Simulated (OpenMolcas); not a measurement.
# C2H3Al: single-point calculation (part 1 of 3)

The run: single-point calculation of C2H3Al, multiplicity 3, SMILES C#[C][AlH2]. Method and program: NEVPT2/ANO-RCC-VDZP, DKH2 (OpenMolcas 26.06).

The geometry is that of the parent species in another charge or spin state. The geometry comes from this level: PBE0-D4/def2-TZVP.

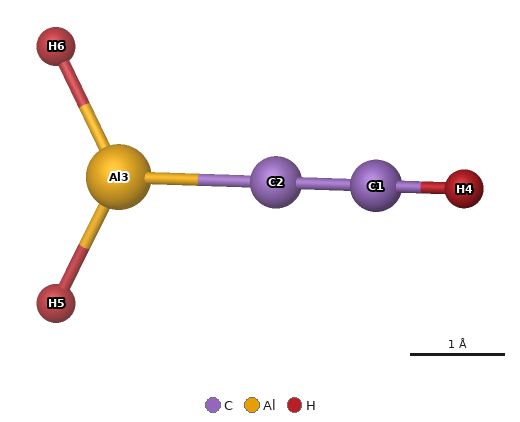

*The structure (ball-and-stick view, seen at a tilt; atoms are numbered from 1 in the order of the input). Sticks mark near contacts.*

Bond lengths as drawn: Al–C 1.91 Å, Al–H 1.58 Å, C–C 1.21 Å and C–H 1.07 Å.

**The input**
```
&GATEWAY
Coord
6
angstrom
C       -0.792800      -1.637600      -0.298100
C       -0.266100      -0.564200      -0.106200
Al       0.564800       1.124200       0.195000
H       -1.257000      -2.583100      -0.467400
H        1.356700       1.804700      -0.990500
H        0.436600       1.792000       1.621000
Basis=ANO-RCC-VDZP
Group=NoSym
RICD
&SEWARD
&RASSCF
FileOrb=$CurrDir/step2.RasOrb
Spin=3
Nactel=2 0 0
Inactive=13
Ras2=3
OrbListing=NoCore
&CASPT2
SC-NEVPT2
```

Hardware: 1 thread of Intel Xeon (Granite Rapids), 64 GiB of memory available, shared host.

Command:
```bash
export MOLCAS_MEM=1860
pymolcas step13.inp > step13.log
```

**Log**
```
--- Start Module: gateway ---

                                              &GATEWAY

                       available to each process: 1.9 GB of memory, 1 thread

++    Symmetry information:
      ---------------------

                    Character Table for C1

                             E
                    a        1  x, y, xy, Rz, z, xz, Ry, yz, Rx, I
--

++    Basis set information:
      ----------------------

      Basis set label: C.ANO-RCC...3S2P1D.

      Electronic valence basis set:
      ------------------
      Associated Effective Charge   6.000000 au
      Associated Actual Charge      6.000000 au
      Nuclear Model: Point charge

      Shell  nPrim  nBasis  Cartesian Spherical Contaminant
         s      14       3        X
         p       9       2        X
         d       4       1                 X

      Basis set label: AL.ANO-RCC...4S3P1D.

      Electronic valence basis set:
      ------------------
      Associated Effective Charge  13.000000 au
      Associated Actual Charge     13.000000 au
      Nuclear Model: Point charge

      Shell  nPrim  nBasis  Cartesian Spherical Contaminant
         s      17       4        X
         p      12       3        X
         d       5       1                 X

      Basis set label: H.ANO-RCC...2S1P.

      Electronic valence basis set:
      ------------------
      Associated Effective Charge   1.000000 au
      Associated Actual Charge      1.000000 au
      Nuclear Model: Point charge

      Shell  nPrim  nBasis  Cartesian Spherical Contaminant
         s       8       2        X
         p       4       1        X
--

++    Molecular structure info:
      -------------------------

                    ************************************************
                    **** Cartesian Coordinates / bohr, angstrom ****
                    ************************************************

     Center  Label                x              y              z                     x              y              z
        1      C1              -1.498175      -3.094616      -0.563327             -0.792800      -1.637600      -0.298100
        2      C2              -0.502856      -1.066183      -0.200689             -0.266100      -0.564200      -0.106200
        3      AL3              1.067317       2.124430       0.368497              0.564800       1.124200       0.195000
        4      H4              -2.375386      -4.881352      -0.883258             -1.257000      -2.583100      -0.467400
        5      H5               2.563791       3.410389      -1.871774              1.356700       1.804700      -0.990500
        6      H6               0.825054       3.386389       3.063246              0.436600       1.792000       1.621000

                    ***************************************
                    *    InterNuclear Distances / bohr    *
                    ***************************************

               1 C1            2 C2            3 AL3           4 H4            5 H5            6 H6
    1 C1       0.000000
    2 C2       2.288384        0.000000
    3 AL3      5.889693        3.601310        0.000000
    4 H4       2.016006        4.304390        7.905699        0.000000
    5 H5       7.779890        5.677724        2.985287        9.701834        0.000000
    6 H6       7.781571        5.678206        2.985449        9.704290        5.232418        0.000000

                    *******************************************
                    *    InterNuclear Distances / angstrom    *
                    *******************************************

               1 C1            2 C2            3 AL3           4 H4            5 H5            6 H6
    1 C1       0.000000
    2 C2       1.210961        0.000000
    3 AL3      3.116691        1.905731        0.000000
    4 H4       1.066824        2.277785        4.183516        0.000000
    5 H5       4.116940        3.004522        1.579746        5.133990        0.000000
    6 H6       4.117830        3.004777        1.579832        5.135289        2.768877        0.000000

                    **************************************
                    *    Valence Bond Angles / degree    *
                    **************************************
                          Atom centers                 Phi
                      2 C2       1 C1       4 H4       179.98
                      5 H5       3 AL3      6 H6       122.41
--

            Nuclear Potential Energy             69.41046217 au

--- Stop Module: gateway /rc=_RC_ALL_IS_WELL_ ---

--- Start Module: seward ---

                                              &SEWARD

                       available to each process: 1.9 GB of memory, 1 thread

               SEWARD will generate:
                  Multipole Moment integrals up to order  2
                  Kinetic Energy integrals
                  Nuclear Attraction integrals (point charge)
                  One-Electron Hamiltonian integrals
                  Velocity integrals
                  Relativistic Douglas-Kroll-Hess integrals:
                    - Parametrization         : EXP
                    - DKH order of Hamiltonian: 2
                    - DKH order of Properties : 0
                         - multipole moment operators
                         - electric potential operators
                         - contact operators
                  Orbital angular momentum around (  0.1075   0.1726   0.0201 )
                  Velocity quadrupole around (  0.1075   0.1726   0.0201 )
                  Atomic mean-field integrals
                  RI decomposed two-electron repulsion integrals stored Cholesky style
                   - acCD auxiliary basis
                   - CD Threshold:   1.00E-04

                   Integrals are discarded if absolute value <: 1.00E-14
                   Integral cutoff threshold is set to       <: 1.00E-16

            Nuclear Potential Energy             69.41046217 au

      Basis set specifications :
      Symmetry species         a
      Basis functions           61

--- Stop Module: seward /rc=_RC_ALL_IS_WELL_ ---

--- Start Module: rasscf ---

                                              &RASSCF

                       available to each process: 1.9 GB of memory, 1 thread

      Header of the ONEINT file:
      --------------------------

      OrdInt status: non-squared

      Cartesian coordinates in angstrom:
      -----------------------------------------------------
      No.  Label        X            Y            Z
      -----------------------------------------------------
       1   C1        -0.79280000  -1.63760000  -0.29810000
       2   C2        -0.26610000  -0.56420000  -0.10620000
       3   AL3        0.56480000   1.12420000   0.19500000
       4   H4        -1.25700000  -2.58310000  -0.46740000
       5   H5         1.35670000   1.80470000  -0.99050000
       6   H6         0.43660000   1.79200000   1.62100000
      -----------------------------------------------------
      Nuclear repulsion energy =   69.41046217

++    Wave function specifications:
      -----------------------------

      Number of closed shell electrons          26
      Number of electrons in active shells       2
      Max number of holes in RAS1 space          0
      Max nr of electrons in RAS3 space          0
      Number of inactive orbitals               13
      Number of active orbitals                  3
      Number of secondary orbitals              45
      Spin quantum number                      1.0
      State symmetry                             1
--

++    Orbital specifications:
      -----------------------

      Symmetry species                           1
                                                 a
      Frozen orbitals                            0
      Inactive orbitals                         13
      Active orbitals                            3
      RAS1 orbitals                              0
      RAS2 orbitals                              3
      RAS3 orbitals                              0
      Secondary orbitals                        45
      Deleted orbitals                           0
      Number of basis functions                 61
--

++    CI expansion specifications:
      ----------------------------

      Number of CSFs                             3
      Number of determinants                     3
      Number of root(s) required                 1
      Root chosen for geometry opt.              1
      CI root used                               1

      highest root included in the CI            1
      max. size of the explicit Hamiltonian      3
--

++    Optimization specifications:
      ----------------------------

      RASSCF algorithm: LK RI/DF
      Maximum number of macro iterations       200
      Maximum number of SX iterations          100
      Threshold for RASSCF energy            1.000E-08
      Threshold for max MO rotation          1.000E-01
      Threshold for max BLB element          1.000E-04
      Level shift parameter                  5.000E-01
      Make Quasi-Newton update
--

      The MO-coefficients are taken from the file:
      step2.RasOrb
      Title: RASSCF average (pseudo-natural) orbitals

      Total molecular charge    0.00

      ************************************************************************************************************************
      *                                            Wave function control section                                             *
      ************************************************************************************************************************

                                         RASSCF iterations: Energy and convergence statistics
                                         ----------------------------------------------------

          iter iter root      energy       change     param      element    value   shift minimum  type update hh:mm:ss
 Nr of preliminary CI iterations:   1
 ###############################################################################
 ###    WARNING: Large orbital rotation.                                     ###
 ###############################################################################
      Molecular orbital  15 of symmetry 1 MO space 2  weight is    0.170587
        1   1   14    1  -319.62321550    0.00E+00  -5.74E-01*  16  28 1 -9.59E-02*  0.51   0.00    SX    NO    0:00:00
        2   1    9    1  -319.66411186   -4.09E-02*  8.71E-02   16  35 1 -3.68E-02*  0.39   0.00    SX    NO    0:00:00
        3   1   10    1  -319.67200512   -7.89E-03*  4.34E-02   16  35 1 -2.31E-02*  0.39   0.00    SX    NO    0:00:00
        4   1   10    1  -319.67620877   -4.20E-03*  2.54E-02   16  35 1 -1.56E-02*  0.39   0.00    SX    NO    0:00:00
        5   1   10    1  -319.67775582   -1.55E-03*  6.30E-02   16  35 1 -1.06E-02*  0.39   1.44    QN   YES    0:00:00
        6   1   10    1  -319.67960063   -1.84E-03*  1.78E-02   13  25 1 -1.42E-02*  0.38   0.80    QN   YES    0:00:00
        7   1    9    1  -319.67942404    1.77E-04*  7.76E-03   13  30 1  1.02E-02*  0.39   0.36    LS   YES    0:00:00
        8   1    9    1  -319.67960208   -1.78E-04*  1.12E-02   11  21 1  3.69E-03*  0.39   2.50    LS   YES    0:00:00
        9   1    9    1  -319.67958306    1.90E-05*  7.03E-03   13  25 1 -6.01E-03*  0.39   0.59    QN   YES    0:00:00
       10   1    9    1  -319.67967261   -8.95E-05*  3.46E-03   11  21 1  4.62E-03*  0.39   0.88    QN   YES    0:00:00
       11   1    8    1  -319.67971273   -4.01E-05*  5.11E-03   11  21 1  1.52E-03*  0.39   2.50    LS   YES    0:00:00
       12   1    9    1  -319.67970912    3.60E-06*  1.84E-03   16  35 1 -1.69E-03*  0.39   0.48    LS   YES    0:00:00
       13   1    8    1  -319.67971906   -9.94E-06*  1.85E-03   16  35 1 -1.02E-03*  0.39   1.73    QN   YES    0:00:00
       14   1    7    1  -319.67972409   -5.04E-06*  5.62E-04   13  25 1 -4.94E-04*  0.39   1.42    QN   YES    0:00:00
       15   1    7    1  -319.67972496   -8.63E-07*  1.96E-04   13  19 1  3.17E-04*  0.39   0.88    QN   YES    0:00:00
       16   1    6    1  -319.67972516   -2.06E-07* -2.94E-04   13  19 1  1.65E-04*  0.39   2.50    LS   YES    0:00:00
       17   1    7    1  -319.67972517   -9.09E-09  -1.38E-04   11  21 1 -1.16E-04*  0.39   0.53    LS   YES    0:00:00
       18   1    6    1  -319.67972521   -4.17E-08*  6.45E-05   13  19 1  7.21E-05   0.39   1.00    QN   YES    0:00:00
       19   1    5    1  -319.67972523   -1.62E-08*  2.65E-05   11  21 1 -1.91E-05   0.39   1.19    QN   YES    0:00:00
       20   1    4    1  -319.67972523   -2.60E-09  -1.65E-05   13  25 1  9.69E-06   0.39   1.25    QN   YES    0:00:00
      Convergence after 20 iterations
       21   1    4    1  -319.67972523   -7.43E-10  -1.65E-05   13  30 1  4.23E-06   0.39   1.25    QN   YES    0:00:00

      ************************************************************************************************************************
                                                      Wave function printout:
                       occupation of active orbitals, and spin coupling of open shells (u,d: Spin up or down)
      ************************************************************************************************************************

      Note: transformation to natural orbitals
      has been made, which may change the order of the CSFs.

      printout of CI-coefficients larger than  0.05 for root  1
      energy=    -319.679725
      conf/sym  111     Coeff  Weight
             2  u0u   1.00000 1.00000

      Natural orbitals and occupation numbers for root  1
      sym 1:   1.000000   0.000000   1.000000

      ************************************************************************************************************************
      *                                                    Final results                                                     *
      ************************************************************************************************************************

++    Final optimization conditions:
      ------------------------------

      Average CI energy                            -319.67972523
      RASSCF energy for state  1                   -319.67972523
      Super-CI energy                                -0.00000000
      RASSCF energy change                           -0.00000000
      Max change in MO coefficients               1.194E-05
      Max non-diagonal density matrix element    -1.648E-05
      Maximum BLB matrix element                  4.227E-06
      (orbital pair  13,  30 in symmetry   1)
      Norm of electronic gradient            1.799E-05
--

      Final state energy(ies):
      ------------------------

::    RASSCF root number  1 Total energy:   -319.67972523

++    Molecular orbitals:
      -------------------

      Pseudonatural active orbitals and approximate occupation numbers

      Molecular orbitals for symmetry species 1: a

      Orbital                 1         2         3         4         5         6         7         8         9        10
      Energy           -58.5750  -11.2867  -11.2817   -4.8929   -3.1878   -3.1873   -3.1861   -1.0752   -0.7717   -0.6338
      Occ. No.           2.0000    2.0000    2.0000    2.0000    2.0000    2.0000    2.0000    2.0000    2.0000    2.0000
```

The OpenMolcas run behind this (6 atoms in its input) took 3.3 s of wall time on one thread of Intel Xeon 6975P-C (Granite Rapids). The machine was shared, so the time is rough.
